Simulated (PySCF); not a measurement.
```yaml
atoms:
  - { symbol: C, position_ang: [-2.0092, 0.4242, -0.0097] }
  - { symbol: C, position_ang: [-0.5385, 0.2238, -0.0255] }
  - { symbol: C, position_ang: [0.1557, -0.9273, 0.2608] }
  - { symbol: C, position_ang: [1.5381, -0.7906, 0.1372] }
  - { symbol: C, position_ang: [1.9291, 0.4774, -0.2490] }
  - { symbol: Se, position_ang: [3.6394, 1.0863, -0.5161] }
  - { symbol: S, position_ang: [0.5264, 1.5075, -0.4612] }
  - { symbol: H, position_ang: [-2.2523, 1.4723, 0.1474] }
  - { symbol: H, position_ang: [-2.4640, -0.1740, 0.7775] }
  - { symbol: H, position_ang: [-2.4434, 0.1166, -0.9627] }
  - { symbol: H, position_ang: [-0.3300, -1.8411, 0.5549] }
  - { symbol: H, position_ang: [2.2498, -1.5756, 0.3205] }
```

Geometry: GFN2-xTB.

Method: UKS B3LYP, def2-TZVP-core on Se, pcH-1 on C H S, non-relativistic, mean-field spin-orbit, GIAO (PySCF).

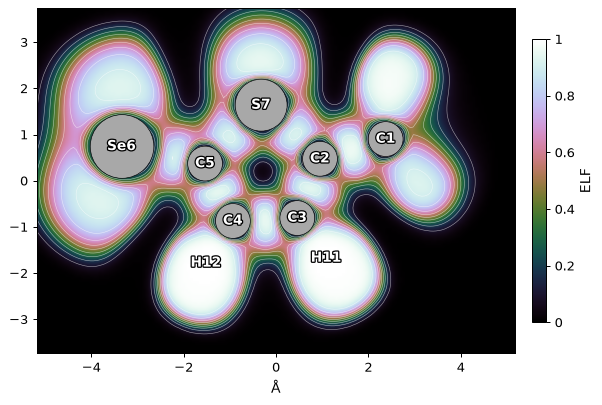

C$_{5}$H$_{5}$SSe (SMILES Cc1ccc([Se])s1) (doublet). ELF on the plane of atoms C1, C2 and S7. Grey discs cover the atomic cores.

> What do the fields say about this system?

- The section cuts through C, Se, S and H sites.
- C–C (1.37 Å): the ELF peaks at about 0.95 between the atoms, as expected for localised, covalent bonding.
- C–S (1.72 Å): the ELF peaks at about 0.90 between the atoms, as expected for localised, covalent bonding.
- C–Se (1.84 Å): the ELF peaks at about 0.90 between the atoms, as expected for a covalent bond.
- C–H (1.08 Å): the ELF climbs to about 1 towards the hydrogen, as it does in any bond to H: a covalent bond by its length.
- C–C (1.48 Å): the ELF peaks at about 0.95 between the atoms; a covalent bond.
- The ELF also peaks beside Se6 and S7, away from the bonds: non-bonding electrons, paired or unpaired.

The PySCF run behind this (12 atoms in its input) took 2.2 min of wall time on one thread of Arm Neoverse V2, with a peak memory of 1.3 GiB. The host was shared with other jobs, which can slow a run.
